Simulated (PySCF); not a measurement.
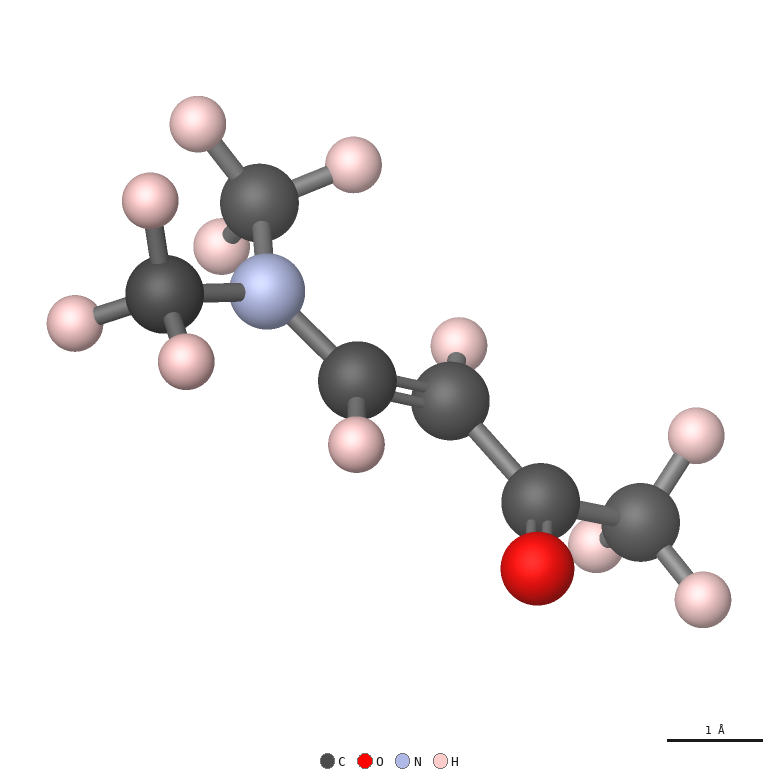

Ball-and-stick drawing of a structure. Double and triple bonds are drawn as two and three sticks.

The computed structure is the end point of a PBE0-D3(BJ)/def2-SVP optimisation. No frequency run is at hand to confirm it as a minimum.

What does the picture show?

It has 19 atoms: 6 carbon, 11 hydrogen, 1 nitrogen and 1 oxygen (C6H11NO). Its SMILES string is `CC(=O)/C=C/N(C)C`. It has no ring. Among its groups: ketone, alkene. This geometry has C1 symmetry. Coordination: 3 C tetrahedral; 3 C trigonal planar; 1 N trigonal planar.

Run time: the PBE0-D3(BJ)/def2-SVP geometry optimisation behind this (19 atoms in its input) needed 65 s of wall time on one thread (processor not recorded).
